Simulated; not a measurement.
# Neighbours in TiSi, shell by shell

TiSi, hexagonal, space group P6₃/mmc (No. 194), a = 3.410 Å and c = 6.521 Å. This is the relaxed structure, by PBEsol.

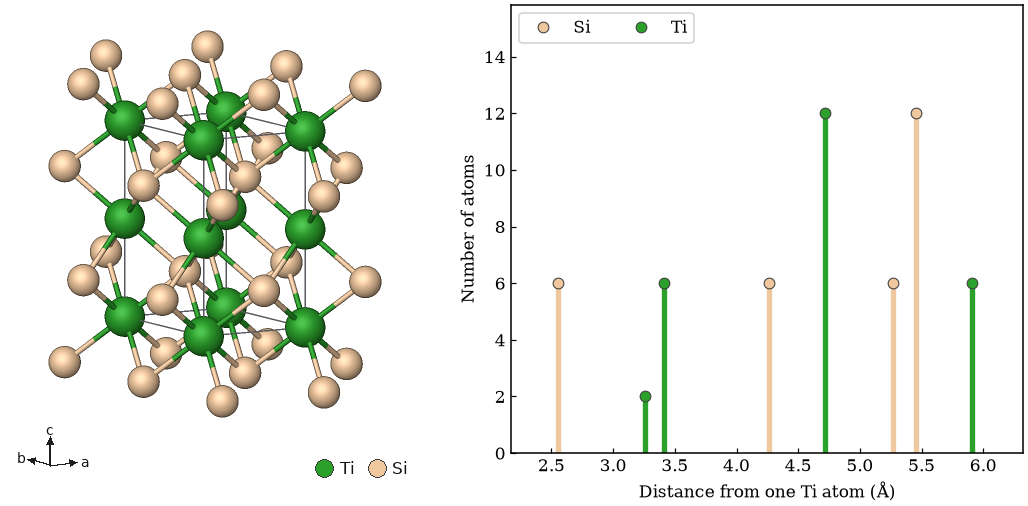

Counting outward from one Ti, the atoms come in shells: 6 Si at 2.56 Å, 2 Ti at 3.26 Å, 6 Ti at 3.41 Å and 6 Si at 4.26 Å. A pair distribution function has its peaks at these distances, each broadened by the atoms' motion. The nearest other Ti atoms lie 3.26 Å away, 1.28 times as far as the first shell.

| distance (Å) | element | atoms |
| --- | --- | --- |
| 2.556 | Si | 6 |
| 3.260 | Ti | 2 |
| 3.410 | Ti | 6 |
| 4.262 | Si | 6 |
| 4.718 | Ti | 12 |
| 5.272 | Si | 6 |
| 5.459 | Si | 12 |
| 5.907 | Ti | 6 |

This arrangement was built for the calculation; it isn't taken from a measured crystal.

The run (cell relaxation, PBEsol, TiSi, 4 atoms, k-mesh 12×12×6, cutoff 420 eV) took 7.6 s on 4 threads of Arm Neoverse V1, shared host.
